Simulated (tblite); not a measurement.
# Geometry relaxation of C5H11Si2 (part 2 of 4)

C5H11Si2, multiplicity 2, SMILES [CH2]C(=C)[SiH]1C[SiH2]C1; GFN2-xTB geometry optimisation, gas phase (tblite 0.8.0). It belongs to a series of runs on one base structure; here: H removed from sp3 C.

Geometry of the input (Å):
```
C  2.7604  -0.3149  0.8002
C  1.6404  0.0064  -0.0826
C  1.8873  0.4229  -1.3224
Si -0.0580  -0.2033  0.6112
C  -1.2061  1.2847  0.3772
Si -2.5828  -0.0030  0.1103
C  -1.2393  -1.2099  -0.4875
H  3.7807  -0.2029  0.4575
H  2.6038  -0.6606  1.8198
H  1.0722  0.6726  -2.0124
H  2.8847  0.5422  -1.7128
H  -0.0527  -0.6945  2.0284
H  -1.3308  1.9322  1.2519
H  -0.9802  1.8752  -0.5250
H  -3.2225  -0.4185  1.3851
H  -3.5549  0.3722  -0.9282
H  -1.3832  -2.2496  -0.1837
H  -1.0279  -1.1447  -1.5520
```

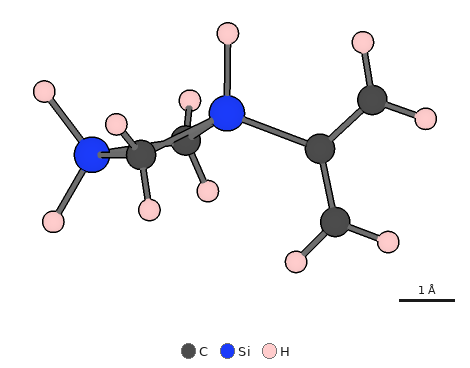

Fig. 1: The geometry at step 31 of the log (ball-and-stick view, seen at a tilt).

**Trajectory as extended XYZ, continued**
```
18
Properties=species:S:1:pos:R:3:forces:R:3 step=20 energy=-534.03356
C     2.8189   -0.3035    0.7770   -0.0640   0.0180  -0.0790
C     1.7547   -0.0098   -0.0460   -0.1020   0.0130  -0.0170
C     1.9368    0.4300   -1.3380    0.0320  -0.0020  -0.0170
Si   -0.0100   -0.2095    0.6087   -0.0900   0.0270   0.0080
C    -1.2447    1.2549    0.4319   -0.0370  -0.0020   0.0140
Si   -2.6632    0.0274    0.0350    0.0140   0.0170  -0.0070
C    -1.2823   -1.2222   -0.4169   -0.0250  -0.0080   0.0250
H     3.8336   -0.1994    0.4289    0.0150  -0.0130   0.0500
H     2.6629   -0.6462    1.7845    0.0570   0.0180  -0.0500
H     1.1002    0.6604   -1.9775    0.0980  -0.0180   0.0480
H     2.9268    0.5547   -1.7476   -0.0340   0.0180  -0.0420
H     0.0727   -0.6818    1.9972   -0.0180  -0.0170   0.0340
H    -1.3848    1.9148    1.2827    0.0380  -0.0340   0.0080
H    -1.0058    1.8887   -0.4214   -0.0120  -0.0120   0.0510
H    -3.3794   -0.3779    1.2505    0.0320   0.0160  -0.0520
H    -3.6467    0.3918   -0.9892    0.0800   0.0090  -0.0270
H    -1.4474   -2.2596   -0.1438    0.0350   0.0040   0.0110
H    -1.0510   -1.2063   -1.4811   -0.0180  -0.0340   0.0430
18
Properties=species:S:1:pos:R:3:forces:R:3 step=22 energy=-534.03812
C     2.8194   -0.3005    0.7671   -0.0200  -0.0040  -0.0150
C     1.7514   -0.0093   -0.0488   -0.0770   0.0100   0.0100
C     1.9411    0.4293   -1.3371    0.0100   0.0100  -0.0420
Si   -0.0105   -0.2071    0.6050   -0.1500  -0.0270   0.0890
C    -1.2518    1.2554    0.4421    0.0390  -0.0090   0.0220
Si   -2.6654    0.0301    0.0317    0.0130  -0.0140  -0.0520
C    -1.2877   -1.2287   -0.4110    0.0170   0.0070   0.0460
H     3.8304   -0.1942    0.4120    0.0490  -0.0100   0.0360
H     2.6744   -0.6423    1.7744    0.0360  -0.0070   0.0200
H     1.1093    0.6596   -1.9759    0.0010   0.0200  -0.0620
H     2.9320    0.5520   -1.7376    0.0430   0.0330  -0.0950
H     0.0921   -0.6808    1.9957   -0.0440   0.0010  -0.0180
H    -1.3877    1.9047    1.3022    0.0210  -0.0450  -0.0040
H    -1.0121    1.9004   -0.4025   -0.0200  -0.0130   0.0460
H    -3.4115   -0.3692    1.2281    0.0290   0.0020  -0.0100
H    -3.6244    0.3995   -1.0118    0.0530   0.0180  -0.0470
H    -1.4494   -2.2638   -0.1218    0.0260   0.0530  -0.0020
H    -1.0583   -1.2288   -1.4767   -0.0270  -0.0260   0.0770
18
Properties=species:S:1:pos:R:3:forces:R:3 step=23 energy=-534.04040
C     2.8186   -0.2989    0.7612    0.0080  -0.0150   0.0270
C     1.7472   -0.0087   -0.0503   -0.0150   0.0090   0.0080
C     1.9436    0.4290   -1.3374   -0.0120   0.0120  -0.0400
Si   -0.0144   -0.2063    0.6052   -0.0810  -0.0440   0.0930
C    -1.2550    1.2553    0.4479    0.0480  -0.0130   0.0200
Si   -2.6661    0.0312    0.0289   -0.0010  -0.0200  -0.0550
C    -1.2904   -1.2317   -0.4067    0.0220   0.0110   0.0450
H     3.8296   -0.1920    0.4048    0.0250  -0.0060   0.0210
H     2.6812   -0.6403    1.7692    0.0150  -0.0150   0.0430
H     1.1145    0.6595   -1.9763   -0.0470   0.0390  -0.1180
H     2.9353    0.5516   -1.7351    0.0520   0.0300  -0.0910
H     0.1002   -0.6804    1.9949   -0.0580   0.0010  -0.0160
H    -1.3881    1.8987    1.3120    0.0040  -0.0360   0.0120
H    -1.0158    1.9058   -0.3917   -0.0130  -0.0040   0.0270
H    -3.4261   -0.3647    1.2164    0.0240  -0.0040   0.0070
H    -3.6111    0.4039   -1.0245    0.0350   0.0230  -0.0610
H    -1.4493   -2.2650   -0.1109    0.0090   0.0440   0.0090
H    -1.0626   -1.2409   -1.4724   -0.0180  -0.0130   0.0670
18
Properties=species:S:1:pos:R:3:forces:R:3 step=25 energy=-534.04397
C     2.8178   -0.2971    0.7536    0.0210  -0.0130   0.0490
C     1.7409   -0.0071   -0.0527    0.0810   0.0110  -0.0280
C     1.9467    0.4294   -1.3404   -0.0390   0.0170  -0.0310
Si   -0.0221   -0.2070    0.6093    0.1130  -0.0190   0.0100
C    -1.2580    1.2540    0.4580    0.0050  -0.0210   0.0080
Si   -2.6675    0.0323    0.0219   -0.0210   0.0030  -0.0160
C    -1.2938   -1.2359   -0.3975    0.0050   0.0060   0.0280
H     3.8293   -0.1888    0.3945   -0.0310  -0.0040   0.0100
H     2.6926   -0.6380    1.7635   -0.0190  -0.0150   0.0390
H     1.1206    0.6616   -1.9834   -0.0370   0.0370  -0.1130
H     2.9420    0.5524   -1.7357   -0.0290   0.0110  -0.0410
H     0.1096   -0.6802    1.9939   -0.0690  -0.0200   0.0460
H    -1.3890    1.8873    1.3287   -0.0230  -0.0190   0.0380
H    -1.0220    1.9145   -0.3734    0.0130   0.0060   0.0010
H    -3.4480   -0.3576    1.1979    0.0220  -0.0060   0.0060
H    -3.5885    0.4122   -1.0484    0.0160   0.0250  -0.0700
H    -1.4492   -2.2651   -0.0925   -0.0240  -0.0100   0.0440
H    -1.0700   -1.2605   -1.4623    0.0170   0.0120   0.0200
18
Properties=species:S:1:pos:R:3:forces:R:3 step=27 energy=-534.04864
C     2.8188   -0.2959    0.7475   -0.0010   0.0140  -0.0020
C     1.7396   -0.0042   -0.0580    0.0740   0.0060  -0.0540
C     1.9476    0.4320   -1.3486   -0.0300   0.0190  -0.0220
Si   -0.0230   -0.2095    0.6158    0.1830   0.0410  -0.0940
C    -1.2611    1.2503    0.4723   -0.0290  -0.0190  -0.0020
Si   -2.6713    0.0341    0.0106   -0.0020   0.0430   0.0290
C    -1.2975   -1.2409   -0.3824   -0.0020  -0.0130   0.0050
H     3.8278   -0.1850    0.3820   -0.0190  -0.0060   0.0090
H     2.7067   -0.6366    1.7602   -0.0610   0.0000  -0.0100
H     1.1261    0.6677   -2.0028    0.0410  -0.0050   0.0090
H     2.9480    0.5548   -1.7410   -0.1310  -0.0060   0.0090
H     0.1167   -0.6818    1.9969   -0.0600  -0.0360   0.0910
H    -1.3932    1.8690    1.3540   -0.0390  -0.0250   0.0190
H    -1.0291    1.9263   -0.3481    0.0370  -0.0060   0.0140
H    -3.4767   -0.3487    1.1731    0.0160   0.0000  -0.0190
H    -3.5576    0.4255   -1.0867    0.0210   0.0080  -0.0340
H    -1.4522   -2.2650   -0.0634   -0.0510  -0.0400   0.0670
H    -1.0783   -1.2856   -1.4463    0.0540   0.0260  -0.0140
18
Properties=species:S:1:pos:R:3:forces:R:3 step=29 energy=-534.05309
C     2.8195   -0.2941    0.7421    0.0020   0.0300  -0.0470
C     1.7423   -0.0010   -0.0662   -0.0100  -0.0060  -0.0170
C     1.9457    0.4358   -1.3580   -0.0040   0.0070   0.0010
Si   -0.0149   -0.2103    0.6184    0.0160   0.0260  -0.0470
C    -1.2643    1.2454    0.4856    0.0130  -0.0030   0.0020
Si   -2.6744    0.0381    0.0010    0.0460   0.0290   0.0110
C    -1.3002   -1.2460   -0.3671    0.0190  -0.0190  -0.0030
H     3.8250   -0.1822    0.3717    0.0500  -0.0060   0.0050
H     2.7153   -0.6353    1.7565   -0.0950   0.0160  -0.0560
H     1.1326    0.6738   -2.0229    0.0170  -0.0300   0.0880
H     2.9460    0.5573   -1.7473   -0.0670   0.0000  -0.0090
H     0.1172   -0.6855    2.0045   -0.0340  -0.0050   0.0080
H    -1.3992    1.8491    1.3784   -0.0410  -0.0340  -0.0090
H    -1.0335    1.9367   -0.3228    0.0440  -0.0120   0.0300
H    -3.5010   -0.3405    1.1492   -0.0050   0.0060  -0.0290
H    -3.5248    0.4387   -1.1253    0.0360  -0.0140   0.0270
H    -1.4577   -2.2659   -0.0318   -0.0490   0.0000   0.0480
H    -1.0826   -1.3077   -1.4310    0.0610   0.0150  -0.0030
18
Properties=species:S:1:pos:R:3:forces:R:3 step=31 energy=-534.05587
C     2.8199   -0.2913    0.7371    0.0250   0.0110  -0.0250
C     1.7433    0.0001   -0.0714   -0.0300  -0.0050   0.0240
C     1.9436    0.4378   -1.3616    0.0050  -0.0060   0.0130
Si   -0.0092   -0.2094    0.6169   -0.1000  -0.0370   0.0630
C    -1.2642    1.2427    0.4916    0.0490   0.0140   0.0080
Si   -2.6720    0.0416   -0.0021    0.0440  -0.0270  -0.0210
C    -1.2996   -1.2494   -0.3605    0.0240  -0.0050   0.0000
H     3.8259   -0.1813    0.3676    0.0510  -0.0040   0.0090
H     2.7112   -0.6335    1.7506   -0.0760   0.0170  -0.0520
H     1.1353    0.6750   -2.0275   -0.0870  -0.0100   0.0370
H     2.9401    0.5584   -1.7509    0.0580   0.0140  -0.0470
H     0.1131   -0.6875    2.0084   -0.0140   0.0250  -0.0700
H    -1.4046    1.8378    1.3887   -0.0280  -0.0200   0.0040
H    -1.0318    1.9408   -0.3096    0.0430   0.0090   0.0140
H    -3.5107   -0.3366    1.1371   -0.0100   0.0110  -0.0290
H    -3.5058    0.4437   -1.1409    0.0320  -0.0140   0.0390
H    -1.4633   -2.2661   -0.0142   -0.0260   0.0410   0.0090
H    -1.0797   -1.3166   -1.4243    0.0420  -0.0150   0.0240
18
Properties=species:S:1:pos:R:3:forces:R:3 step=33 energy=-534.06025
C     2.8232   -0.2849    0.7238    0.0110  -0.0240   0.0210
C     1.7424    0.0022   -0.0798   -0.0010   0.0130   0.0170
C     1.9416    0.4414   -1.3684   -0.0080  -0.0110  -0.0100
Si   -0.0064   -0.2105    0.6190   -0.0660  -0.0610   0.0960
C    -1.2620    1.2385    0.5061    0.0210   0.0290   0.0010
Si   -2.6655    0.0461   -0.0117    0.0050  -0.0610  -0.0370
C    -1.2983   -1.2571   -0.3458   -0.0010   0.0170  -0.0040
H     3.8322   -0.1790    0.3576   -0.0170  -0.0010   0.0230
H     2.7008   -0.6283    1.7343   -0.0050   0.0030  -0.0020
H     1.1347    0.6763   -2.0329   -0.1590   0.0110  -0.0180
H     2.9357    0.5616   -1.7609    0.0990   0.0170  -0.0430
H     0.1091   -0.6891    2.0099    0.0200   0.0220  -0.0520
H    -1.4182    1.8129    1.4130    0.0010   0.0100   0.0220
H    -1.0265    1.9518   -0.2791    0.0450   0.0410  -0.0010
H    -3.5372   -0.3261    1.1060    0.0080   0.0200  -0.0440
H    -3.4649    0.4538   -1.1725    0.0170  -0.0120   0.0390
H    -1.4768   -2.2636    0.0238    0.0110   0.0490  -0.0440
H    -1.0726   -1.3397   -1.4073    0.0200  -0.0620   0.0360
18
Properties=species:S:1:pos:R:3:forces:R:3 step=35 energy=-534.06318
C     2.8262   -0.2812    0.7134   -0.0350  -0.0240   0.0180
C     1.7417    0.0049   -0.0861    0.0110   0.0190  -0.0270
C     1.9402    0.4441   -1.3763   -0.0270  -0.0010  -0.0380
Si   -0.0066   -0.2138    0.6249    0.0390   0.0130  -0.0120
C    -1.2607    1.2358    0.5190   -0.0230   0.0190  -0.0080
Si   -2.6614    0.0473   -0.0227    0.0020  -0.0010  -0.0140
C    -1.2985   -1.2624   -0.3327   -0.0050   0.0100  -0.0160
H     3.8367   -0.1768    0.3496   -0.0480   0.0020   0.0230
H     2.6966   -0.6242    1.7221    0.0330  -0.0120   0.0430
H     1.1281    0.6782   -2.0391   -0.0760  -0.0030   0.0220
H     2.9370    0.5652   -1.7711   -0.0230   0.0040   0.0000
H     0.1108   -0.6897    2.0099    0.0430  -0.0140   0.0480
H    -1.4295    1.7913    1.4358    0.0190   0.0190   0.0080
H    -1.0212    1.9642   -0.2513    0.0380   0.0310   0.0160
H    -3.5631   -0.3154    1.0747    0.0200   0.0180  -0.0470
H    -3.4300    0.4626   -1.1995   -0.0030  -0.0080   0.0170
H    -1.4877   -2.2589    0.0545    0.0170  -0.0030  -0.0390
H    -1.0675   -1.3652   -1.3901    0.0190  -0.0690   0.0060
18
Properties=species:S:1:pos:R:3:forces:R:3 step=37 energy=-534.06557
C     2.8260   -0.2801    0.7060   -0.0440  -0.0020   0.0020
C     1.7415    0.0085   -0.0930   -0.0170  -0.0040  -0.0170
C     1.9372    0.4461   -1.3854   -0.0370   0.0050  -0.0110
Si   -0.0045   -0.2154    0.6292    0.0460   0.0600  -0.0550
C    -1.2619    1.2348    0.5300   -0.0020   0.0050   0.0000
Si   -2.6585    0.0485   -0.0335    0.0250   0.0650  -0.0040
C    -1.2993   -1.2660   -0.3224    0.0280  -0.0210  -0.0190
H     3.8358   -0.1742    0.3427   -0.0230   0.0010   0.0090
H     2.6993   -0.6217    1.7155    0.0200  -0.0130   0.0390
H     1.1177    0.6799   -2.0433    0.0240  -0.0170   0.0530
H     2.9375    0.5682   -1.7782   -0.1240   0.0010   0.0010
H     0.1200   -0.6908    2.0127    0.0500  -0.0210   0.0610
H    -1.4374    1.7735    1.4566    0.0190   0.0080  -0.0200
H    -1.0153    1.9786   -0.2249    0.0140  -0.0020   0.0350
H    -3.5878   -0.3040    1.0427    0.0190   0.0070  -0.0270
H    -3.4000    0.4699   -1.2228   -0.0250   0.0010  -0.0200
H    -1.4953   -2.2546    0.0783    0.0070  -0.0400   0.0030
H    -1.0635   -1.3951   -1.3750    0.0210  -0.0320  -0.0300
18
Properties=species:S:1:pos:R:3:forces:R:3 step=39 energy=-534.06844
C     2.8221   -0.2786    0.6963   -0.0010   0.0120   0.0110
C     1.7391    0.0129   -0.1033   -0.0400  -0.0370   0.0490
C     1.9288    0.4486   -1.3969   -0.0460  -0.0030   0.0590
Si    0.0008   -0.2143    0.6326   -0.0290   0.0090   0.0130
C    -1.2618    1.2340    0.5445    0.0510  -0.0010   0.0120
Si   -2.6508    0.0543   -0.0481    0.0430   0.0530  -0.0310
C    -1.2971   -1.2724   -0.3104    0.0440  -0.0340  -0.0140
H     3.8317   -0.1707    0.3347    0.0070   0.0000  -0.0110
H     2.6999   -0.6187    1.7076   -0.0030  -0.0050   0.0070
H     1.1022    0.6809   -2.0452    0.0360  -0.0060   0.0140
H     2.9281    0.5725   -1.7888   -0.1120   0.0080  -0.0400
H     0.1322   -0.6934    2.0194    0.0530   0.0090  -0.0160
H    -1.4461    1.7508    1.4821    0.0120   0.0020  -0.0160
H    -1.0048    1.9976   -0.1866   -0.0120  -0.0150   0.0170
H    -3.6153   -0.2884    0.9984    0.0170  -0.0010  -0.0020
H    -3.3588    0.4794   -1.2544   -0.0380   0.0140  -0.0530
H    -1.5041   -2.2511    0.1098    0.0090  -0.0250   0.0390
H    -1.0548   -1.4372   -1.3567    0.0100   0.0200  -0.0380
18
Properties=species:S:1:pos:R:3:forces:R:3 step=41 energy=-534.07165
C     2.8162   -0.2768    0.6895    0.0490   0.0090   0.0300
C     1.7335    0.0145   -0.1097   -0.0150  -0.0370   0.0860
C     1.9138    0.4508   -1.4034   -0.0420  -0.0140   0.0920
Si    0.0047   -0.2129    0.6377   -0.0720  -0.0910   0.0820
C    -1.2558    1.2340    0.5574    0.0430  -0.0150   0.0080
Si   -2.6370    0.0636   -0.0645    0.0340  -0.0380  -0.0620
C    -1.2896   -1.2804   -0.3019   -0.0030   0.0080   0.0060
H     3.8268   -0.1686    0.3315    0.0100   0.0020  -0.0270
H     2.6939   -0.6169    1.7016   -0.0070   0.0020  -0.0150
H     1.0834    0.6808   -2.0434   -0.0430   0.0130  -0.0380
H     2.9056    0.5784   -1.8056   -0.0190   0.0080  -0.0510
H     0.1421   -0.6957    2.0262    0.0520   0.0310  -0.0650
H    -1.4520    1.7321    1.5009    0.0010   0.0100   0.0380
H    -0.9907    2.0131   -0.1511   -0.0040   0.0170  -0.0460
H    -3.6283   -0.2745    0.9580    0.0200   0.0000   0.0130
H    -3.3239    0.4874   -1.2828   -0.0270   0.0280  -0.0670
H    -1.5106   -2.2490    0.1373    0.0200   0.0180   0.0390
H    -1.0407   -1.4734   -1.3423    0.0020   0.0490  -0.0230
18
Properties=species:S:1:pos:R:3:forces:R:3 step=43 energy=-534.07510
C     2.8109   -0.2760    0.6895    0.0510   0.0030   0.0150
C     1.7260    0.0120   -0.1074    0.0340   0.0030   0.0310
C     1.8909    0.4517   -1.4021   -0.0150  -0.0070   0.0290
Si    0.0044   -0.2163    0.6476   -0.0160  -0.1130   0.0490
C    -1.2441    1.2356    0.5665   -0.0390  -0.0440  -0.0190
Si   -2.6182    0.0728   -0.0857   -0.0040  -0.0950  -0.0500
C    -1.2788   -1.2881   -0.2992   -0.0660   0.0760   0.0270
H     3.8223   -0.1683    0.3337    0.0050   0.0070  -0.0340
H     2.6844   -0.6172    1.7008    0.0160   0.0030  -0.0170
H     1.0563    0.6795   -2.0371   -0.1010   0.0030  -0.0020
H     2.8708    0.5859   -1.8304    0.0330  -0.0130   0.0240
H     0.1561   -0.6966    2.0314    0.0340   0.0090  -0.0030
H    -1.4542    1.7211    1.5123   -0.0120   0.0090   0.0770
H    -0.9724    2.0248   -0.1253    0.0310   0.0450  -0.0950
H    -3.6235   -0.2629    0.9239    0.0140  -0.0020   0.0280
H    -3.3053    0.4934   -1.3057    0.0140   0.0350  -0.0690
H    -1.5129   -2.2464    0.1565    0.0140   0.0330   0.0150
H    -1.0216   -1.4988   -1.3341    0.0070   0.0500  -0.0050
```

Run time: the GFN2-xTB geometry optimisation behind this (18 atoms in its input) took 0.72 s of wall time on one thread of Arm Neoverse V1, with a peak memory of 0.18 GiB. The host was shared with other jobs, which can slow a run.
